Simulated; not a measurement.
## Single-point calculation of Al2H4S2Cl2

System: Al2H4S2Cl2, multiplicity 2, SMILES [Cl][AlH-]1[SH+][AlH-]([Cl])[SH+]1.
Method: UKS B3LYP5/aug-cc-pVTZ.

The geometry comes from this level: PBE0-D4/def2-TZVP.

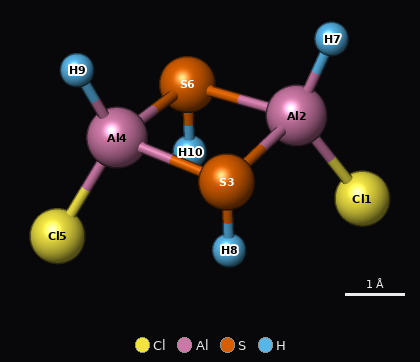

Fig. 1: The input geometry (ball-and-stick view, seen at a tilt; atoms are numbered from 1 in the order of the input). Sticks mark near contacts.

**Input file**
```yaml
crystal:
  periodic: [false, false, false]
  atoms:
    - {symbol: Cl, position_ang: [0.767264, -1.300423, -2.622969]}
    - {symbol: Al, position_ang: [1.316683, -0.687614, -0.679663]}
    - {symbol: S, position_ang: [-0.291469, -1.548171, 0.817412]}
    - {symbol: Al, position_ang: [-0.740661, 0.729258, 1.241151]}
    - {symbol: Cl, position_ang: [-2.728263, 1.106897, 0.640601]}
    - {symbol: S, position_ang: [0.681992, 1.572622, -0.441919]}
    - {symbol: H, position_ang: [2.751171, -0.890853, -0.074412]}
    - {symbol: H, position_ang: [-1.244393, -1.649558, -0.128465]}
    - {symbol: H, position_ang: [-0.166670, 1.118652, 2.649803]}
    - {symbol: H, position_ang: [-0.262554, 1.498091, -1.398638]}
basis:
  gaussian: {orbitals: aug-cc-pVTZ}
magnetization: {spin_polarized: true, initial_magnetization: 1}
hamiltonian: {xc: {name: B3LYP5}}
accuracy: high
```

Machine: 4 threads of Arm Neoverse V2, 23 GiB of memory available, shared host.

Command:
```bash
dft run in.yaml --threads 4 --pin off --events-out ev --progress --plain --max-ram 11315MiB
```

**What the program printed**
```
Error: a molecule whose nuclei and cores have a total charge of 96 cannot have a net charge of 0 together with 1 unpaired electrons
```

**What the run reported**

```csv
quantity,value
outcome,refused by the program
```

**Diagnosis**

A setting was made wrong on purpose: the charge and multiplicity don't fit the number of electrons. The program refused the input: “a molecule whose nuclei and cores have a total charge of 96 cannot have a net charge of 0 together with 1 unpaired electrons”

The run behind this (10 atoms in its input) lasted 0.05 s of wall time on 4 threads of Arm Neoverse V2. The machine was shared with other jobs. The program was a development build.
